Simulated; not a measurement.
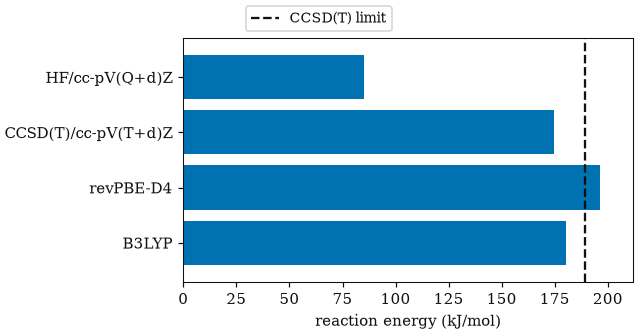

Electronic reaction energy of HF (F) + SiH₃ ([SiH3]) [doublet] → F ([F]) [doublet] + SiH₄ ([SiH4]) (SMILES in brackets) at several levels (functionals in def2-TZVPP unless a basis is named), isolated molecules at PBE0-D4 triple-zeta geometries, minima by their frequencies, no zero-point or thermal terms. The line is frozen-core CCSD(T) at the basis limit (scheme: direct). No dispersion term is added to B3LYP. The distance of CCSD(T)/cc-pV(T+d)Z to the limit includes basis error. The limit lies 11.5 kJ/mol from CCSD(T)/def2-TZVPP, so the line itself is uncertain by a part of that.

What do zero-point energy and temperature add?

Answer. Zero-point change 1.1 kJ/mol; at 298.15 K and 1 bar the CCSD(T) limit plus thermal terms gives an enthalpy of reaction of 188.0 and a free energy of 195.6 kJ/mol (harmonic PBE0-D4 modes, ideal gas).

Give the values.

Answer.
| level | kJ/mol | less CCSD(T) limit |
| --- | --- | --- |
| HF/cc-pV(Q+d)Z | 85.1 | −104.2 |
| CCSD(T)/cc-pV(T+d)Z | 174.4 | −14.8 |
| revPBE-D4 | 196.2 | 6.9 |
| B3LYP | 180.2 | −9.0 |
| CCSD(T) limit | 189.2 | 0.0 |
